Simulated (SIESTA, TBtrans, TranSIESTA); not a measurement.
# Transport through Al chain with one bond drawn out by 0.3 Å, first of a series, part 5 of 5

Aim: the trend of the conductance over a series that starts from Al chain with one bond drawn out by 0.3 Å. The current runs along the third cell vector; the first and last atoms are layers of the leads.

SIESTA 5.4.2, TranSIESTA 5.4.2 and TBtrans 5.4.2; PBE, numerical atomic orbitals (DZP), PseudoDojo norm-conserving files converted to PSML; Green functions with half-infinite leads (the session's first sound run).

So far, conductance (G₀): step 4 (transmission at zero bias, case stretch 0.3 Å) 1.89; step 11 (another cell, case stretch 1.2 Å) 0.527; step 14 (another cell, case stretch 1.8 Å) 0.0357; step 17 (another cell, case stretch 2.5 Å) 0.00299; step 20 (another cell, case stretch 3.2 Å) 2.5e-4.

## 22. Self-consistent junction under bias, box 9 × 9 × 32 Å, case stretch 3.2 Å, bias 0.5 V

This step: PBE, numerical atomic orbitals (DZP), PseudoDojo norm-conserving files converted to PSML; open system by non-equilibrium Green functions (TranSIESTA 5.4.2).

At this level the bias starts from its own zero-bias density: 0.5 V.

The input, DEV.fdf:

```
SystemLabel DEV
NumberOfAtoms 12
NumberOfSpecies 1
%block ChemicalSpeciesLabel
  1 13 Al
%endblock ChemicalSpeciesLabel
LatticeConstant 1.0 Ang
%block LatticeVectors
  9.000000 0.000000 0.000000
  0.000000 9.000000 0.000000
  0.000000 0.000000 32.000000
%endblock LatticeVectors
AtomicCoordinatesFormat Ang
%block AtomicCoordinatesAndAtomicSpecies
  4.500000 4.500000 1.200000 1
  4.500000 4.500000 3.600000 1
  4.500000 4.500000 6.000000 1
  4.500000 4.500000 8.400000 1
  4.500000 4.500000 10.800000 1
  4.500000 4.500000 13.200000 1
  4.500000 4.500000 18.800000 1
  4.500000 4.500000 21.200000 1
  4.500000 4.500000 23.600000 1
  4.500000 4.500000 26.000000 1
  4.500000 4.500000 28.400000 1
  4.500000 4.500000 30.800000 1
%endblock AtomicCoordinatesAndAtomicSpecies
XC.Functional GGA
XC.Authors PBE
PAO.BasisSize DZP
PAO.EnergyShift 0.01 Ry
PAO.SplitNorm 0.15
Mesh.Cutoff 250 Ry
ElectronicTemperature 300 K
Spin non-polarized
MaxSCFIterations 120
SCF.MustConverge true
SCF.DM.Tolerance 0.002
SCF.H.Tolerance 0.03 eV
TS.SCF.DM.Tolerance 0.0001
TS.SCF.H.Tolerance 3.675e-04 Ry
SCF.Mixer.Method Pulay
SCF.Mixer.Weight 0.1
SCF.Mixer.History 4
WriteMullikenPop 1
%block kgrid.MonkhorstPack
  1 0 0 0.0
  0 1 0 0.0
  0 0 5 0.0
%endblock kgrid.MonkhorstPack
%block TS.Elecs
  Left
  Right
%endblock TS.Elecs
%block TS.Elec.Left
  HS ELEC.TSHS
  DM-init bulk
  chemical-potential Left
  semi-inf-direction -A3
  electrode-position 1
  bulk true
  Eta 0.0001 eV
  Out-of-core true
  tbt.Out-of-core false
%endblock TS.Elec.Left
%block TS.Elec.Right
  HS ELEC.TSHS
  DM-init bulk
  chemical-potential Right
  semi-inf-direction +A3
  electrode-position end -1
  bulk true
  Eta 0.0001 eV
  Out-of-core true
  tbt.Out-of-core false
%endblock TS.Elec.Right
%block TS.ChemPots
  Left
  Right
%endblock TS.ChemPots
%block TS.ChemPot.Left
  mu V/2
  contour.eq
    begin
      C-Left
      T-Left
    end
%endblock TS.ChemPot.Left
%block TS.Contour.C-Left
  part circle
  from -30.0 eV + V/2 to -10 kT + V/2
  points 25
  method g-legendre
%endblock TS.Contour.C-Left
%block TS.Contour.T-Left
  part tail
  from prev to inf
  points 10
  method g-fermi
%endblock TS.Contour.T-Left
%block TS.ChemPot.Right
  mu -V/2
  contour.eq
    begin
      C-Right
      T-Right
    end
%endblock TS.ChemPot.Right
%block TS.Contour.C-Right
  part circle
  from -30.0 eV - V/2 to -10 kT - V/2
  points 25
  method g-legendre
%endblock TS.Contour.C-Right
%block TS.Contour.T-Right
  part tail
  from prev to inf
  points 10
  method g-fermi
%endblock TS.Contour.T-Right
TS.Elecs.Neglect.Principal true
TS.Contours.Eq.Pole 2.5 eV
%block TS.Contours.nEq
  neq
%endblock TS.Contours.nEq
%block TS.Contour.nEq.neq
  part line
  from -|V|/2 - 5 kT to |V|/2 + 5 kT
  delta 0.02 eV
  method mid-rule
%endblock TS.Contour.nEq.neq
SaveElectrostaticPotential true
DM.UseSaveDM true
SolutionMethod transiesta
TS.Voltage 0.5 eV
TS.SCF.dQ.Converge false
TS.Contours.nEq.Eta 0.005 eV
```

Run with:

```sh
> OMP_NUM_THREADS=1 mpirun -n 4 siesta DEV.fdf > s5.scf0.5.out
```

The program printed:

```text
[...]
initatomlists: Number of atoms, orbitals, and projectors:     12   156   216
siesta: k-grid: Number of k-points = 3
ts: Voltage                                         =    0.5000 Volts
Attempting to read DM, EDM from TSDE file... Succeeded...
InitMesh: MESH = 90 x 90 x 320 = 2592000
[...]
iscf     Eharris(eV)        E_KS(eV)     FreeEng(eV)     dDmax    Ef(eV) dHmax(eV)
[...]
ts-scf:   24     -974.043633     -974.043599     -974.043599  0.000400 -3.983487  0.002979
ts-q:    10.699    10.712     1.291    10.712     1.287 -0.948E-02
[...]
ts-q:    10.700    10.712     1.292    10.712     1.287 -0.902E-02
ts-scf:   27     -974.043746     -974.043509     -974.043509  0.000047 -3.983487  0.000846
[...]
SCF Convergence by DM+H criterion
max |DM_out - DM_in|         :     0.0000471911
max |H_out - H_in|      (eV) :     0.0008463727
     Q(TS) - Q(dev)          :    -0.0090225531
SCF cycle converged after 27 iterations
Total charge                  [Q]  :     35.99098
Excess charge                [dQ]  : -9.02255E-03
siesta:         Total =    -728.237286
siesta:         Fermi =      -3.983487
dhscf: Vacuum level (max, mean) =    0.157869   -0.165373 eV
Job completed
```

Elapsed: 22 s, on 4 MPI ranks of Arm Neoverse V2, shared host; peak memory 1.1 GiB.

The open region is not held to a fixed charge; it ends 0.0090 electron under neutrality, which is small.

## 23. Transmission and current under bias, box 9 × 9 × 32 Å, case stretch 3.2 Å, bias 0.5 V

This step: PBE, numerical atomic orbitals (DZP), PseudoDojo norm-conserving files converted to PSML; open system by non-equilibrium Green functions (TBtrans 5.4.2).

The input, TBT.fdf:

```
TS.Voltage 0.5 eV
%block TBT.k
  1 0 0 0.0
  0 1 0 0.0
  0 0 1 0.0
%endblock TBT.k
%block TBT.Contour.line
  from -2.0125 eV to 2.0125 eV
  delta 0.025 eV
  method mid-rule
%endblock TBT.Contour.line
TBT.T.Bulk true
TBT.DOS.Gf true
TBT.T.Eig 3
TBT.Elecs.Eta 0.0001 eV
TBT.DOS.A true
TBT.Current.Orb true
%include DEV.fdf
```

Run with:

```sh
> OMP_NUM_THREADS=1 mpirun -n 4 tbtrans TBT.fdf > s5.tbt0.5.out
```

The program printed:

```text
[set-up: chosen lines alone; mixer, timer, moment and ruler lines and repeats of a warning are left out throughout]
                           *  WELCOME TO TBtrans  *
reinit: Reading from file TBT.fdf
reinit: System Label: DEV
tbt: Number of transport k-points = 1
tbt: Electronic temperature (reference)             =  300.0000 K
tbt: Voltage                                        =    0.5000 Volts
tbt:           >> Electrodes <<
tbt: >> Left
tbt:   Chemical shift                               =    0.250000 eV
tbt:   Electronic temperature                       =  300.000000 K
[...]
tbt:   Chemical shift                               =   -0.250000 eV
tbt:   Electronic temperature                       =  300.000000 K
tbt:   Electrode self-energy imaginary Eta          =  0.1000E-03 eV
ts:              >> TBtrans contour <<
 Left principal cell is perfect!
 Right principal cell is perfect!
Region (4): [A]-device
  [ 5 -- 8 ]
  [ 1 -- 4 ]
  [ 5 -- 6 ]
  [ 9 -- 12 ]
  [ 7 -- 8 ]
Region (3): [TRI] device region
tbt: [memory] sum of electrode and sparse: 580.648 kB
tbt: Estimated file size of DEV.TBT.nc: 1.327 MB
[...]
Currents (ensure entire Fermi function window):
Left -> Right, V [V] / I [A]: 0.500000     V / 0.366945E-08 A
Left -> Right, V [V] / P [W]: 0.500000     V / -.475798E-09 W
```

Elapsed: 1.2 s, on 4 MPI ranks; peak memory 0.22 GiB.

The current is 7.34 nA for both spins, so I/V is 1.9e-4 G0. TBtrans prints one spin, half of that.

## 24. Trend over the series

This step: conductance over a series of junctions (SIESTA post-processed).

The members are gathered to read the trend.

Table of conductance by stretch:

```
stretch (Å)  conductance (G0 = 2e²/h, a cell)
       0.30                              1.89
       0.70                              1.41
       1.20                             0.527
       1.80                            0.0357
       2.50                           0.00299
       3.20                            2.5e-4
```

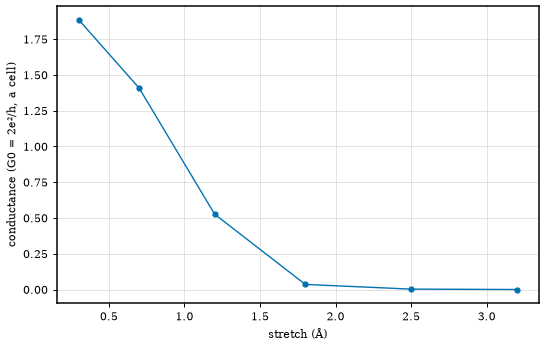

Conductance against stretch.

Table of thermopower by stretch:

```
stretch (Å)  thermopower (μV/K)
       0.30               0.210
       0.70               0.840
       1.20               -3.59
       1.80               -18.4
       2.50               -22.2
       3.20               -25.3
```

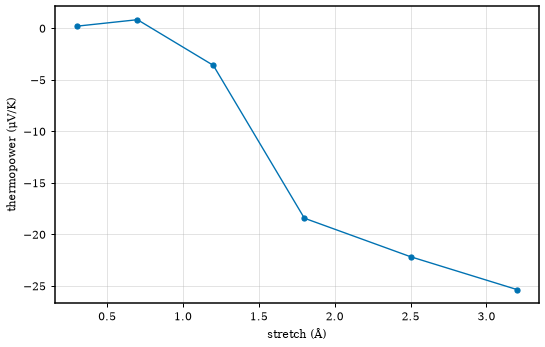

Thermopower, plotted against stretch.

## 25. Outcome

```json
{
 "conductance, stretch 0.3 Å": "1.89 G₀",
 "conductance, stretch 3.2 Å": "2.5e-4 G₀"
}
```

In words: The conductance goes from 1.89 to 2.5e-4 G0 as the stretch goes from 0.3 to 3.2 Å, falling at every step. In the case stretch 0.3 Å the junction passes 94 % of what the lead's channels allow, close to ballistic. The geometry stands as built, unrelaxed; at zero bias the first case bears forces up to 1.6 eV/Å on atoms away from the electrode layers. The leads are evenly spaced chains of single atoms, an idealisation: real ones can dimerise or buckle, and some carry moments. Of the session's 36 records, 14 are not shown: repeated electrode runs and relaxations, cycles of the same form as earlier ones, some side tests of settings, or summaries that rest on unsound runs.

[Logs are printed without paths, hosts, clocks, repeated set-up lines and the standing remarks that a program may print on its own settings, such as how far it seeks lower states.]

[Hosts, paths, dates, database ids (printed as entryN), source tags and the programs' standing remarks are cut or masked in the printed files.]

[The hand estimate by Mott's formula is printed only where it lies within 25 % of the full integral.]
